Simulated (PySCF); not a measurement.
# C₃H₅AlBrF: core binding energies at several levels of theory, part 2 of 4

PySCF 2.14.0. Atoms count from 0.

### Step 4. Core-electron binding energies: PBE0, X2C

Job settings and geometry (Å):

```
{"job": {"kind": "xps", "xc": "PBE0"}, "charge": 0, "multiplicity": 1}
F      0.440964     1.383539    -0.752926
C      1.340327     0.794293     0.139991
C      1.009284    -0.391043     0.629518
C     -0.267380    -1.066774     0.234818
Al    -1.305472     0.264654    -0.804118
Br    -2.666436     1.579787     0.465112
H      2.199633     1.442445     0.297571
H      1.715800    -0.841629     1.336309
H     -0.804303    -1.403836     1.137503
H     -0.039222    -1.981193    -0.341899
H     -1.586265     0.191946    -2.357283
```

Method: delta-SCF UKS PBE0, pcX-2 on the ionised atom, pcseg-1 elsewhere, spin-free X2C.

Output:

```text
ground state, core basis on atom 0 (F), 157 functions
  cycle   1  E = -3058.14008917  |g| = 4.92e-01
  cycle   2  E = -3058.10666659  |g| = 6.33e-01
  cycle   3  E = -3058.19416782  |g| = 9.67e-02
  cycle   4  E = -3058.19633843  |g| = 3.79e-02
  cycle   5  E = -3058.19665743  |g| = 1.14e-02
  cycle   6  E = -3058.19667363  |g| = 3.57e-03
  cycle   7  E = -3058.19667650  |g| = 5.25e-04
  cycle   8  E = -3058.19667880  |g| = 1.60e-04
  E(ground) = -3058.19769292 Eh
hole in F 1s of atom 0
  cycle   1  E = -3031.79021978  |g| = 2.60e+00
  cycle   2  E = -3030.19326780  |g| = 2.57e+00
  cycle   3  E = -3032.15127734  |g| = 9.53e-01
  cycle   4  E = -3032.64845536  |g| = 3.58e-01
  cycle   5  E = -3032.69243354  |g| = 1.86e-01
  cycle   6  E = -3032.71029025  |g| = 3.83e-02
  cycle   7  E = -3032.71098954  |g| = 8.16e-03
  cycle   8  E = -3032.71103241  |g| = 2.44e-03
  cycle   9  E = -3032.71103646  |g| = 8.51e-04
  cycle  10  E = -3032.71103646  |g| = 2.47e-04
  E(ion) = -3032.71223323 Eh   <S^2> = 0.7556   hole on atom = 1.000   binding energy = 693.495 eV
ground state, core basis on atom 1 (C), 157 functions
  cycle   1  E = -3058.15121034  |g| = 1.04e-01
  cycle   2  E = -3058.14976344  |g| = 1.28e-01
  cycle   3  E = -3058.15234547  |g| = 1.49e-02
  cycle   4  E = -3058.15237796  |g| = 4.99e-03
  cycle   5  E = -3058.15238074  |g| = 7.32e-04
  cycle   6  E = -3058.15238030  |g| = 1.49e-04
  E(ground) = -3058.15268023 Eh
hole in C 1s of atom 1
  cycle   1  E = -3046.82334999  |g| = 1.51e+00
  cycle   2  E = -3041.45034050  |g| = 2.82e+00
  cycle   3  E = -3046.99326265  |g| = 8.27e-01
  cycle   4  E = -3047.31930777  |g| = 3.90e-01
  cycle   5  E = -3047.37755951  |g| = 1.74e-01
  cycle   6  E = -3047.38801910  |g| = 4.03e-02
  cycle   7  E = -3047.38853236  |g| = 1.79e-02
  cycle   8  E = -3047.38869930  |g| = 5.36e-03
  cycle   9  E = -3047.38871992  |g| = 1.92e-03
  cycle  10  E = -3047.38872682  |g| = 1.01e-03
  cycle  11  E = -3047.38872946  |g| = 5.33e-04
  cycle  12  E = -3047.38873034  |g| = 1.55e-04
  E(ion) = -3047.38914265 Eh   <S^2> = 0.7769   hole on atom = 1.000   binding energy = 292.891 eV
ground state, core basis on atom 2 (C), 157 functions
  cycle   1  E = -3058.15013383  |g| = 6.12e-02
  cycle   2  E = -3058.14993122  |g| = 3.57e-02
  cycle   3  E = -3058.14997313  |g| = 3.30e-02
  cycle   4  E = -3058.15024742  |g| = 2.18e-03
  cycle   5  E = -3058.15024567  |g| = 4.00e-04
  E(ground) = -3058.15066605 Eh
hole in C 1s of atom 2
  cycle   1  E = -3046.88571950  |g| = 1.52e+00
  cycle   2  E = -3044.96571291  |g| = 2.08e+00
  cycle   3  E = -3047.22369867  |g| = 5.95e-01
  cycle   4  E = -3047.41123091  |g| = 2.90e-01
  cycle   5  E = -3047.44268851  |g| = 1.24e-01
  cycle   6  E = -3047.44993763  |g| = 2.45e-02
  cycle   7  E = -3047.45025723  |g| = 1.02e-02
  cycle   8  E = -3047.45035712  |g| = 4.08e-03
  cycle   9  E = -3047.45040223  |g| = 2.96e-03
  cycle  10  E = -3047.45043054  |g| = 1.99e-03
  cycle  11  E = -3047.45044135  |g| = 7.95e-04
  cycle  12  E = -3047.45044112  |g| = 1.79e-04
  E(ion) = -3047.45093360 Eh   <S^2> = 0.7920   hole on atom = 1.000   binding energy = 291.155 eV
ground state, core basis on atom 3 (C), 157 functions
  cycle   1  E = -3058.14879688  |g| = 5.91e-02
  cycle   2  E = -3058.14877640  |g| = 1.90e-02
  cycle   3  E = -3058.14877277  |g| = 1.93e-02
  cycle   4  E = -3058.14885907  |g| = 3.38e-03
  cycle   5  E = -3058.14886171  |g| = 2.73e-04
  E(ground) = -3058.14910389 Eh
hole in C 1s of atom 3
  cycle   1  E = -3046.92928694  |g| = 1.52e+00
  cycle   2  E = -3046.49322734  |g| = 1.65e+00
  cycle   3  E = -3047.45711973  |g| = 2.96e-01
  cycle   4  E = -3047.48233653  |g| = 1.74e-01
  cycle   5  E = -3047.49735894  |g| = 3.51e-02
  cycle   6  E = -3047.49791444  |g| = 9.42e-03
  cycle   7  E = -3047.49796257  |g| = 3.03e-03
  cycle   8  E = -3047.49796491  |g| = 1.59e-03
  cycle   9  E = -3047.49796800  |g| = 5.92e-04
  cycle  10  E = -3047.49796701  |g| = 2.48e-04
  E(ion) = -3047.49818221 Eh   <S^2> = 0.7628   hole on atom = 1.000   binding energy = 289.826 eV
ground state, core basis on atom 4 (Al), 168 functions
  cycle   1  E = -3058.19001412  |g| = 1.78e-01
  cycle   2  E = -3058.19003250  |g| = 2.92e-02
  cycle   3  E = -3058.18995806  |g| = 3.05e-02
  cycle   4  E = -3058.19016879  |g| = 8.15e-03
  cycle   5  E = -3058.19018344  |g| = 1.11e-03
  cycle   6  E = -3058.19018468  |g| = 1.09e-04
  E(ground) = -3058.19212458 Eh
hole in Al 1s of atom 4
  cycle   1  E = -2999.64488426  |g| = 4.02e+00
  cycle   2  E = -2999.83866204  |g| = 1.93e+00
  cycle   3  E = -3000.37989043  |g| = 6.49e-01
  cycle   4  E = -3000.62520537  |g| = 2.55e-01
  cycle   5  E = -3000.66531521  |g| = 7.04e-02
  cycle   6  E = -3000.66685878  |g| = 3.60e-02
  cycle   7  E = -3000.66740442  |g| = 6.76e-03
  cycle   8  E = -3000.66743016  |g| = 1.94e-03
  cycle   9  E = -3000.66743122  |g| = 5.57e-04
  cycle  10  E = -3000.66743343  |g| = 2.26e-04
  E(ion) = -3000.66936797 Eh   <S^2> = 0.7519   hole on atom = 1.000   binding energy = 1565.274 eV
hole in Al 2p of atom 4
  cycle   1  E = -3054.94575072  |g| = 1.08e+00
  cycle   2  E = -3054.88310350  |g| = 9.16e-01
  cycle   3  E = -3055.17614972  |g| = 2.64e-01
  cycle   4  E = -3055.22361475  |g| = 5.27e-02
  cycle   5  E = -3055.22484282  |g| = 3.04e-02
  cycle   6  E = -3055.22521160  |g| = 6.51e-03
  cycle   7  E = -3055.22522950  |g| = 1.96e-03
  cycle   8  E = -3055.22523335  |g| = 5.99e-04
  cycle   9  E = -3055.22523171  |g| = 1.90e-04
  E(ion) = -3055.22715672 Eh   <S^2> = 0.7519   hole on atom = 1.003   binding energy = 80.681 eV
  2p3/2 = 80.416 eV   2p1/2 = 80.862 eV
```

Run time: 60 s. Hardware: 1 thread of Arm Neoverse V1, shared host; peak memory 0.67 GiB.

Binding energies by hole, beside the orbital energy of the ground state; the difference holds orbital relaxation and, for a density functional, its self-interaction error:

```
       hole  stands for                   environment  ΔSCF (eV; 2p as the shell's mean)  −ε (eV)   ⟨S²⟩
  F1s on F0          F0                                                           693.49    676.8  0.756
  C1s on C1          C1         alkene CH bonded to F                             292.89    281.3  0.777
  C1s on C2          C2                     alkene CH                             291.15    279.5  0.792
  C1s on C3          C3  allylic sp3 CH2 bonded to Al                             289.83    278.3  0.763
Al1s on Al4         Al4                                                          1565.27   1531.2  0.752
Al2p on Al4         Al4                                                            80.56     73.9  0.752
```

With the spin-orbit splitting: Al4 2p3/2 80.42, 2p1/2 80.86 eV. The table gives each 2p level as the mean over the whole 2p shell (two parts 2p3/2, one part 2p1/2), which differs a little from the single hole in the log.

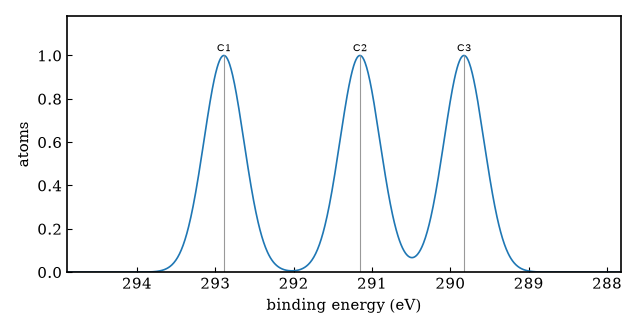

The C1s photoelectron lines, weighted by the number of atoms. Lines are broadened to a width of 0.60 eV (Gaussian).

### Step 5. Core-electron binding energies: PBE, X2C

The job, as its differences from that of step 4:

```diff
@@ -1,2 +1,2 @@
-{"job": {"kind": "xps", "xc": "PBE0"}, "charge": 0, "multiplicity": 1}
+{"job": {"kind": "xps", "xc": "PBE"}, "charge": 0, "multiplicity": 1}
 F      0.440964     1.383539    -0.752926
```

With the program's defaults for keys left out, this is: delta-SCF UKS PBE, pcX-2 on the ionised atom, pcseg-1 elsewhere, spin-free X2C.

Output:

```text
ground state, core basis on atom 0 (F), 157 functions
  cycle   1  E = -3057.99661006  |g| = 5.87e-01
  cycle   2  E = -3057.81739137  |g| = 1.00e+00
  cycle   3  E = -3058.06583155  |g| = 2.44e-01
  cycle   4  E = -3058.08135256  |g| = 7.50e-02
  cycle   5  E = -3058.08251987  |g| = 2.42e-02
  cycle   6  E = -3058.08260397  |g| = 9.21e-03
  cycle   7  E = -3058.08262641  |g| = 1.45e-03
  cycle   8  E = -3058.08262695  |g| = 4.81e-04
  E(ground) = -3058.08419556 Eh
hole in F 1s of atom 0
  cycle   1  E = -3031.68355327  |g| = 2.62e+00
  cycle   2  E = -3029.06573075  |g| = 2.96e+00
  cycle   3  E = -3031.62100036  |g| = 1.20e+00
  cycle   4  E = -3032.42138418  |g| = 5.97e-01
  cycle   5  E = -3032.53063904  |g| = 3.69e-01
  cycle   6  E = -3032.60315614  |g| = 9.24e-02
  cycle   7  E = -3032.60784942  |g| = 2.46e-02
  cycle   8  E = -3032.60825358  |g| = 7.58e-03
  cycle   9  E = -3032.60828181  |g| = 2.25e-03
  cycle  10  E = -3032.60828273  |g| = 5.21e-04
  cycle  11  E = -3032.60828271  |g| = 1.70e-04
  E(ion) = -3032.61010466 Eh   <S^2> = 0.7546   hole on atom = 1.000   binding energy = 693.185 eV
ground state, core basis on atom 1 (C), 157 functions
  cycle   1  E = -3058.03757448  |g| = 1.15e-01
  cycle   2  E = -3058.03368868  |g| = 1.78e-01
  cycle   3  E = -3058.03870916  |g| = 2.84e-02
  cycle   4  E = -3058.03881683  |g| = 1.07e-02
  cycle   5  E = -3058.03884676  |g| = 2.37e-03
  cycle   6  E = -3058.03884991  |g| = 5.53e-04
  cycle   7  E = -3058.03884977  |g| = 1.02e-04
  E(ground) = -3058.03945961 Eh
hole in C 1s of atom 1
  cycle   1  E = -3046.72852970  |g| = 1.52e+00
  cycle   2  E = -3040.45538493  |g| = 3.10e+00
  cycle   3  E = -3046.73181697  |g| = 9.88e-01
  cycle   4  E = -3047.15704156  |g| = 5.77e-01
  cycle   5  E = -3047.26608248  |g| = 2.59e-01
  cycle   6  E = -3047.29373482  |g| = 4.69e-02
  cycle   7  E = -3047.29463038  |g| = 2.21e-02
  cycle   8  E = -3047.29493123  |g| = 9.65e-03
  cycle   9  E = -3047.29497392  |g| = 4.16e-03
  cycle  10  E = -3047.29498191  |g| = 8.62e-04
  cycle  11  E = -3047.29498222  |g| = 3.18e-04
  E(ion) = -3047.29574317 Eh   <S^2> = 0.7710   hole on atom = 1.000   binding energy = 292.351 eV
ground state, core basis on atom 2 (C), 157 functions
  cycle   1  E = -3058.03665453  |g| = 7.58e-02
  cycle   2  E = -3058.03577775  |g| = 6.28e-02
  cycle   3  E = -3058.03547597  |g| = 7.04e-02
  cycle   4  E = -3058.03679707  |g| = 7.89e-03
  cycle   5  E = -3058.03680885  |g| = 1.15e-03
  cycle   6  E = -3058.03680889  |g| = 3.80e-04
  E(ground) = -3058.03756956 Eh
hole in C 1s of atom 2
  cycle   1  E = -3046.78915004  |g| = 1.53e+00
  cycle   2  E = -3040.45566958  |g| = 3.02e+00
  cycle   3  E = -3046.91199913  |g| = 7.74e-01
  cycle   4  E = -3047.23204610  |g| = 5.09e-01
  cycle   5  E = -3047.30911514  |g| = 2.93e-01
  cycle   6  E = -3047.34939973  |g| = 9.04e-02
  cycle   7  E = -3047.35446479  |g| = 2.65e-02
  cycle   8  E = -3047.35475790  |g| = 1.29e-02
  cycle   9  E = -3047.35482793  |g| = 4.95e-03
  cycle  10  E = -3047.35484358  |g| = 1.56e-03
  cycle  11  E = -3047.35484348  |g| = 5.58e-04
  cycle  12  E = -3047.35484379  |g| = 2.90e-04
  E(ion) = -3047.35571430 Eh   <S^2> = 0.7739   hole on atom = 1.000   binding energy = 290.668 eV
ground state, core basis on atom 3 (C), 157 functions
  cycle   1  E = -3058.03551155  |g| = 7.29e-02
  cycle   2  E = -3058.03538533  |g| = 2.82e-02
  cycle   3  E = -3058.03517103  |g| = 4.01e-02
  cycle   4  E = -3058.03555062  |g| = 9.91e-03
  cycle   5  E = -3058.03557843  |g| = 6.53e-04
  cycle   6  E = -3058.03557644  |g| = 1.84e-04
  E(ground) = -3058.03612428 Eh
hole in C 1s of atom 3
  cycle   1  E = -3046.82854943  |g| = 1.53e+00
  cycle   2  E = -3045.49674985  |g| = 2.19e+00
  cycle   3  E = -3047.27096269  |g| = 4.82e-01
  cycle   4  E = -3047.27011004  |g| = 4.83e-01
  cycle   5  E = -3047.39334151  |g| = 1.09e-01
  cycle   6  E = -3047.39830226  |g| = 4.14e-02
  cycle   7  E = -3047.39928177  |g| = 1.03e-02
  cycle   8  E = -3047.39932075  |g| = 4.38e-03
  cycle   9  E = -3047.39932698  |g| = 1.20e-03
  cycle  10  E = -3047.39932729  |g| = 3.69e-04
  E(ion) = -3047.39984531 Eh   <S^2> = 0.7604   hole on atom = 1.000   binding energy = 289.428 eV
ground state, core basis on atom 4 (Al), 168 functions
  cycle   1  E = -3058.07670430  |g| = 2.28e-01
  cycle   2  E = -3058.07659984  |g| = 4.61e-02
  cycle   3  E = -3058.07602806  |g| = 6.00e-02
  cycle   4  E = -3058.07675967  |g| = 2.58e-02
  cycle   5  E = -3058.07692916  |g| = 4.03e-03
  cycle   6  E = -3058.07693397  |g| = 3.81e-04
  E(ground) = -3058.07968951 Eh
hole in Al 1s of atom 4
  cycle   1  E = -2999.56085243  |g| = 4.05e+00
  cycle   2  E = -2998.58519298  |g| = 2.58e+00
  cycle   3  E = -2999.71303325  |g| = 1.08e+00
  cycle   4  E = -3000.46223824  |g| = 4.84e-01
  cycle   5  E = -3000.53236238  |g| = 3.73e-01
  cycle   6  E = -3000.58923275  |g| = 9.60e-02
  cycle   7  E = -3000.59278981  |g| = 4.67e-02
  cycle   8  E = -3000.59388350  |g| = 1.32e-02
  cycle   9  E = -3000.59397749  |g| = 2.91e-03
  cycle  10  E = -3000.59398127  |g| = 1.25e-03
  cycle  11  E = -3000.59398182  |g| = 1.96e-04
  E(ion) = -3000.59673231 Eh   <S^2> = 0.7515   hole on atom = 1.000   binding energy = 1564.191 eV
hole in Al 2p of atom 4
  cycle   1  E = -3054.83966036  |g| = 1.09e+00
  cycle   2  E = -3054.17304193  |g| = 1.41e+00
  cycle   3  E = -3054.96110994  |g| = 4.65e-01
  cycle   4  E = -3055.11444844  |g| = 1.32e-01
  cycle   5  E = -3055.11721440  |g| = 1.19e-01
  cycle   6  E = -3055.12316025  |g| = 2.70e-02
  cycle   7  E = -3055.12349851  |g| = 1.29e-02
  cycle   8  E = -3055.12358500  |g| = 2.88e-03
  cycle   9  E = -3055.12358918  |g| = 1.05e-03
  cycle  10  E = -3055.12359140  |g| = 3.18e-04
  E(ion) = -3055.12632525 Eh   <S^2> = 0.7517   hole on atom = 1.003   binding energy = 80.365 eV
  2p3/2 = 80.076 eV   2p1/2 = 80.537 eV
```

Wall time 25 s (1 thread of Arm Neoverse V1, shared host); peak memory 0.57 GiB.

Binding energies by hole, beside the orbital energy of the ground state; the difference holds orbital relaxation and, for a density functional, its self-interaction error:

```
       hole  stands for                   environment  ΔSCF (eV; 2p as the shell's mean)  −ε (eV)   ⟨S²⟩
  F1s on F0          F0                                                           693.19    662.7  0.755
  C1s on C1          C1         alkene CH bonded to F                             292.35    271.9  0.771
  C1s on C2          C2                     alkene CH                             290.67    270.2  0.774
  C1s on C3          C3  allylic sp3 CH2 bonded to Al                             289.43    269.1  0.760
Al1s on Al4         Al4                                                          1564.19   1509.8  0.751
Al2p on Al4         Al4                                                            80.23     69.0  0.752
```

With the spin-orbit splitting: Al4 2p3/2 80.08, 2p1/2 80.54 eV. The table gives each 2p level as the mean over the whole 2p shell (two parts 2p3/2, one part 2p1/2), which differs a little from the single hole in the log.

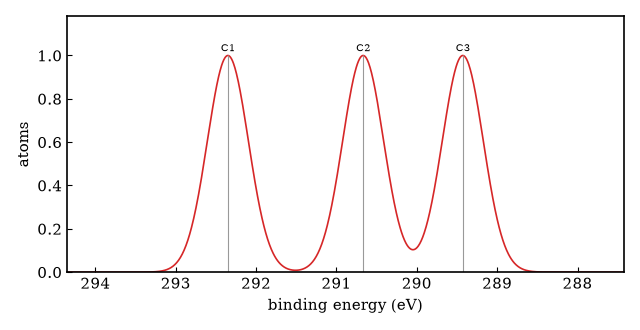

The C1s photoelectron lines, weighted by the number of atoms. Lines are broadened to a width of 0.60 eV (Gaussian).

[end of part 2 of 4]
